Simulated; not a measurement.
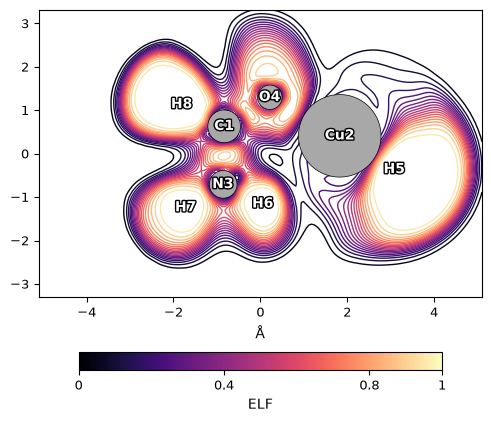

Figure 1: CH4CuNO. Electron localisation function on the molecular plane. Grey discs cover the atomic cores.

Geometry: B3LYP/6-31G*.

The calculation used an electronic-structure code, isolated molecule in a Gaussian basis; Kohn-Sham density functional theory, functional PBE0.

Input file:

```
crystal:
  periodic: [false, false, false]
  atoms:
    - {symbol: C, position_ang: [1.908392, -1.205497, 0.580536]}
    - {symbol: Cu, position_ang: [0.649593, -1.145098, -1.774048]}
    - {symbol: N, position_ang: [0.919277, -0.426470, 1.030220]}
    - {symbol: O, position_ang: [1.975128, -1.621843, -0.592363]}
    - {symbol: H, position_ang: [-0.448817, -0.725033, -2.676042]}
    - {symbol: H, position_ang: [0.205838, -0.187993, 0.337231]}
    - {symbol: H, position_ang: [0.871705, -0.092035, 1.983056]}
    - {symbol: H, position_ang: [2.684222, -1.473848, 1.304488]}
basis:
  gaussian:
    orbitals: def2-TZVPD
hamiltonian:
  xc: {name: PBE0}
output:
  forces: true
  orbitals: {seedname: orbitals}
```

Launched as:

```sh
dft run input.yaml --threads 2 --pin off --max-ram 4350MiB --events-out events.jsonl --progress --plain --runs-dir runs
```

Q: Interpret the plot.

A:
- The plane passes through C, Cu, N, O and H nuclei.
- C–O (1.25 Å): the ELF peaks at about 0.85 between the atoms: a short, strongly polar bond.
- C–N (1.34 Å): the ELF peaks at about 0.90 between the atoms (localised, covalent bonding).
- Cu–O (1.84 Å): the ELF peaks at about 0.90 in the valence shell of O, 0.6 Å from its nucleus, and is about 0.15 at the midpoint.
- N–H (1.01 Å): the ELF climbs to about 1 towards the hydrogen, as it does in any bond to H (an ordinary covalent bond to hydrogen).
- C–H (1.09 Å): the ELF climbs to about 1 towards the hydrogen (an ordinary covalent bond to hydrogen).

The run behind this (8 atoms in its input) took 5.7 s of wall time on 2 threads of Arm Neoverse V2. The host was shared, so the time is rough. The program was a development build.
